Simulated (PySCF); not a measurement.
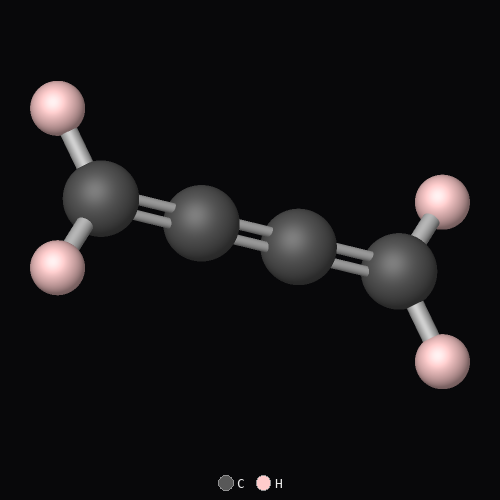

Ball-and-stick drawing of a structure. Double and triple bonds are drawn as two and three sticks.

Computed geometry: PBE0-D3(BJ)/def2-SVP optimisation. No frequency run is at hand to confirm it as a minimum.

Description:

Formula C₄H₄. Its SMILES string is `C=C=C=C`. It has no ring. All atoms lie on one plane. Coordination: 2 C trigonal planar; 2 C linear.

More results for the same structure follow; atom numbers are the same in all pictures, views and colours differ.

**Excitation**

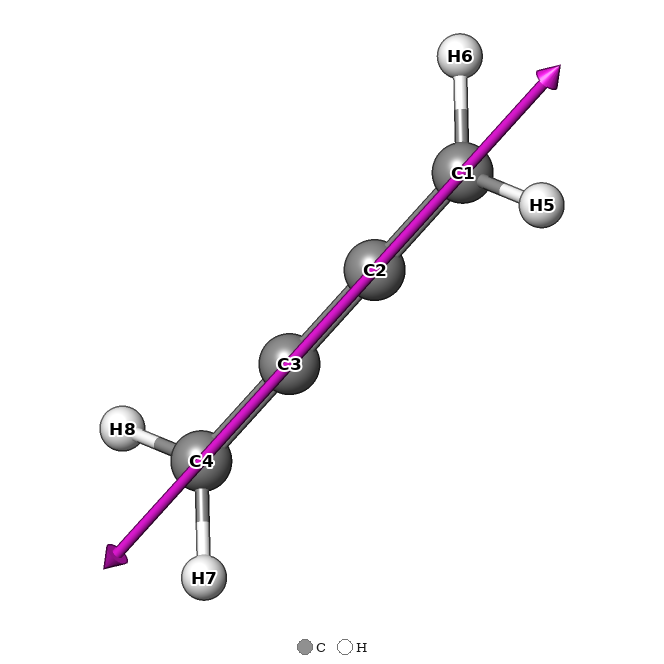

The double arrow shows the direction of the transition dipole to excited singlet state 2 (its length means nothing). No frequency run is at hand to confirm it as a minimum. Method: TDDFT PBE0/def2-SVPD, vertical, gas phase, core orbitals frozen in the response (PySCF 2.14.0).

How is the transition polarised?

Answer. In the molecular plane, nearly parallel to the C2–C3 bond.

Give its energy, strength and character.

Answer. 5.40 eV (230 nm), oscillator strength 0.39, mainly HOMO → LUMO (weight 0.88); transition dipole 4.34 D.

**Polarisability**

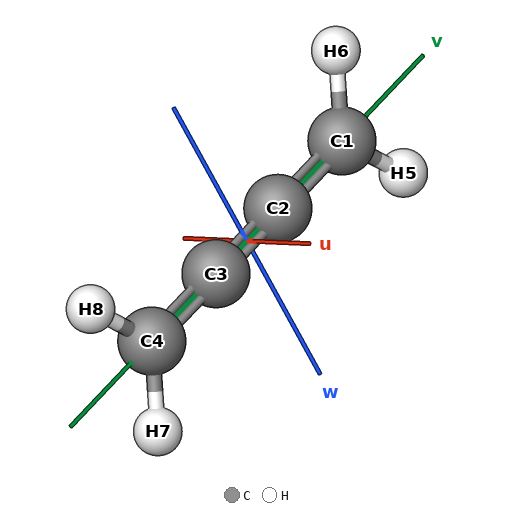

The lines u, v and w are the principal axes of the static dipole polarisability. No frequency run is at hand to confirm it as a minimum. Method: PBE0/def2-SVPD (PySCF 2.14.0).

Along which axis is the molecule most polarisable, and along which least?

Answer. Most along v (in the molecular plane, nearly parallel to the C2–C3 bond), least along u (normal to the molecular plane).

Give the three principal values.

Answer. u 31.7, v 107.2, w 35.9 bohr³; mean 58.2, anisotropy 73.5 bohr³.

**NMR shielding**

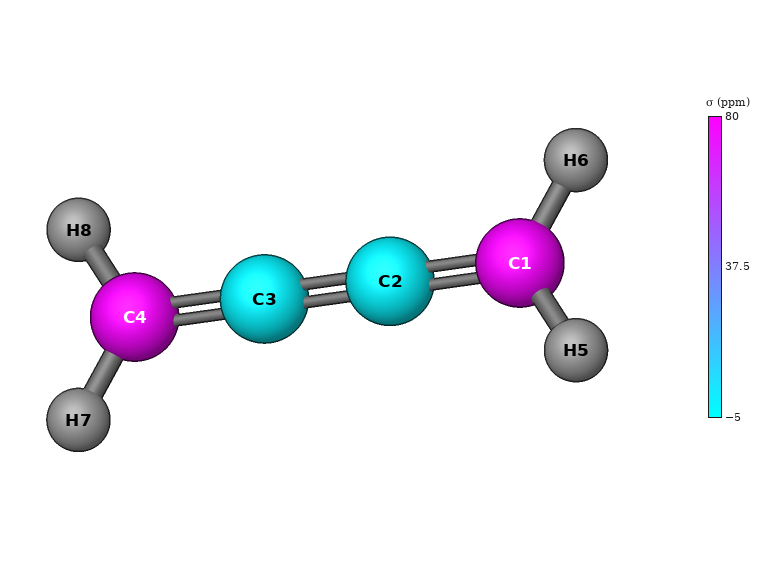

Atoms are coloured by their isotropic NMR shieldings (C only, the others grey). No frequency run is at hand to confirm it as a minimum. Method: GIAO PBE0/pcSseg-1 NMR shielding, non-relativistic, IEF-PCM water (PySCF 2.14.0).

List the isotropic NMR shieldings of the C atoms.

```json
{"atom": "C1", "σ (ppm)": "77.3"}
{"atom": "C2", "σ (ppm)": "−1.3"}
{"atom": "C3", "σ (ppm)": "−1.3"}
{"atom": "C4", "σ (ppm)": "77.3"}
```

**Charges**

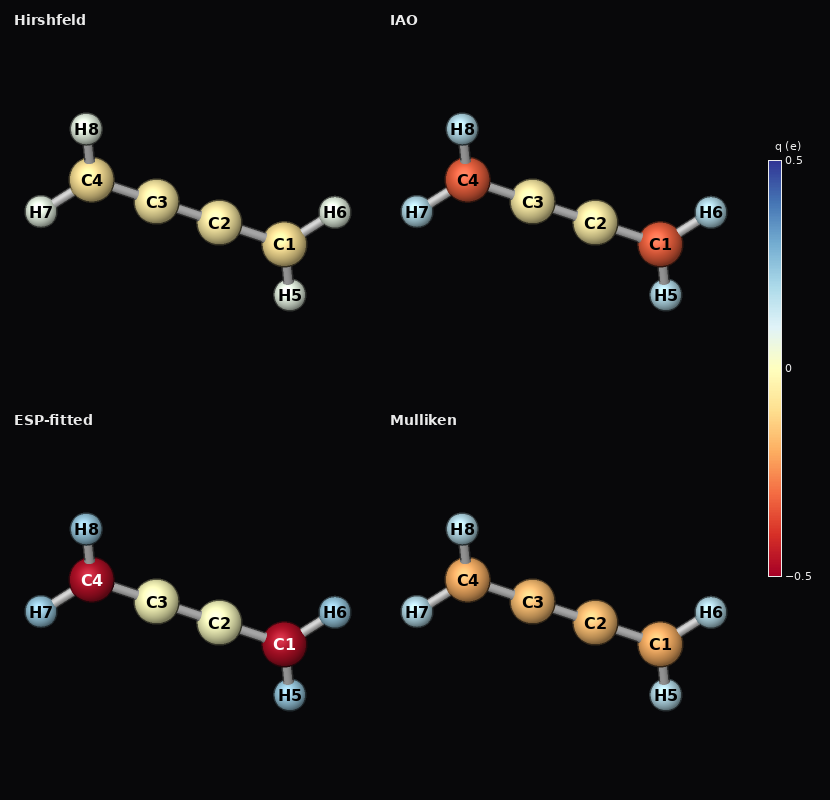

Atomic charges of one calculation by 4 schemes, on one colour scale. No frequency run is at hand to confirm it as a minimum. Level of theory: PBE0/pcSseg-1 in water (IEF-PCM) (PySCF 2.14.0).

Which scheme gives the most polar picture (largest mean size of the charges)?

Answer. The ESP-fitted charges are the largest in size here, and the Hirshfeld charges the smallest.

List the charges (e), one line for each set of equivalent atoms.

```tsv
atom	Hirshfeld	IAO	ESP-fitted	Mulliken
C1, C4	−0.08	−0.32	−0.47	−0.19
C2, C3	−0.05	−0.05	0.00	−0.16
H5, H6, H7…	0.07	0.18	0.23	0.18
```

Mulliken values depend strongly on the basis set and can even reverse the polarity of a bond.

Wall time of the runs with 8 atoms in the input: PBE0/pcSseg-1 NMR shielding, 3.1 s; PBE0-D3(BJ)/def2-SVP geometry optimisation, 3.6 s; TDDFT PBE0/def2-SVPD, 4.1 s. They ran on one thread (processor not recorded). This isn't a like-for-like benchmark.
